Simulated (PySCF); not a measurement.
**C₃H₇ClOSi₂ (SMILES O=C1C[C@H](Cl)[SiH2][SiH2]1): density, localisation and related maps**

```xyz
14

O     0.0834   -2.6414    0.6385
C     0.1646   -1.5112    0.2275
C    -0.9877   -0.8086   -0.4696
C    -1.1583    0.6140    0.0442
Cl   -2.3413    1.4879   -0.9884
Si    0.5381    1.5477    0.0803
Si    1.7492   -0.4021    0.3951
H    -0.7321   -0.7793   -1.5343
H    -1.9051   -1.3934   -0.3596
H    -1.6165    0.5897    1.0352
H     0.4527    2.5736    1.1225
H     0.6921    2.2312   -1.2061
H     2.3950   -0.7079    1.6705
H     2.6653   -0.8007   -0.6778
```

Geometry: GFN2-xTB.

The calculation used PBE0/pcSseg-1, SCF density, gas phase, non-relativistic in PySCF 2.14.0.

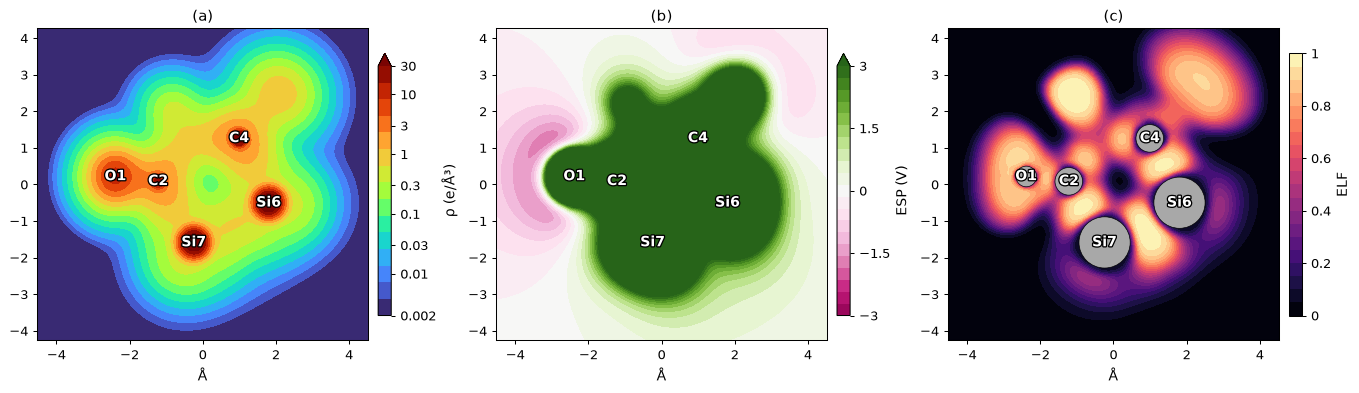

Figure 1. (a) total electron density; (b) electrostatic potential; (c) ELF on the plane of atoms C4, Si6 and Si7. Grey discs cover the atomic cores in the ELF map.

**Describe what can be read from this map.**

The plane passes through O, C and Si nuclei. C–O (1.21 Å): the density is about 3.3 e/Å³ at the midpoint; the ELF peaks at about 0.85 between the atoms; a multiple bond. C–Si (1.94 Å): ρ is about 0.88 e/Å³ halfway; the ELF peaks at about 0.95 between the atoms (a shared electron pair). Si–Si (2.32 Å): the density is about 0.65 e/Å³ at the midpoint; the ELF peaks at about 1 between the atoms: a covalent bond. The ELF also peaks beside O1 and Cl5, away from the bonds: lone-pair regions. In this plane, outside the dense part of the molecule, the potential is most negative (−1.7 V) near O1.

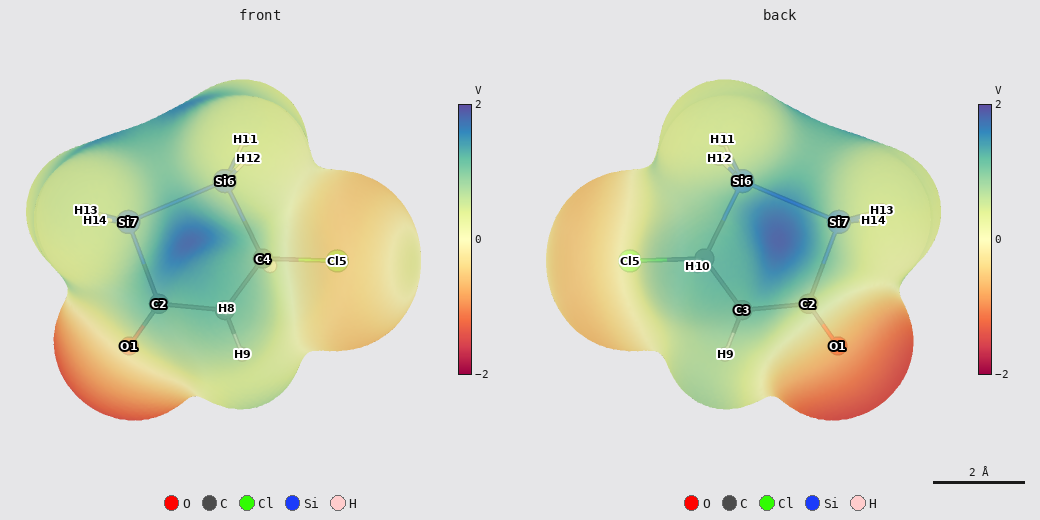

Figure 2. The electrostatic potential painted on the density surface at 0.002 e/bohr³, seen from the front and from behind; the colour scale runs from red (negative) to blue (positive).

**Where is the surface potential most negative and most positive?**

The most negative region (about −1.4 V) lies over O1, the most positive (about +1.8 V) over Si6 and Si7. Cl5 shows a σ-hole: about +0.3 V at the tip opposite its bond, against about −0.4 V on its flanks. O1 is a likely acceptor of a hydrogen bond.

**How polar is the molecule by this calculation?**

Its dipole moment is 2.16 D.

Time and hardware: the PBE0/pcSseg-1 NMR shielding run behind this (14 atoms in its input) took 26 s of wall time on one thread of Arm Neoverse V2, with a peak memory of 0.81 GiB. The host was shared with other jobs, which can slow a run.
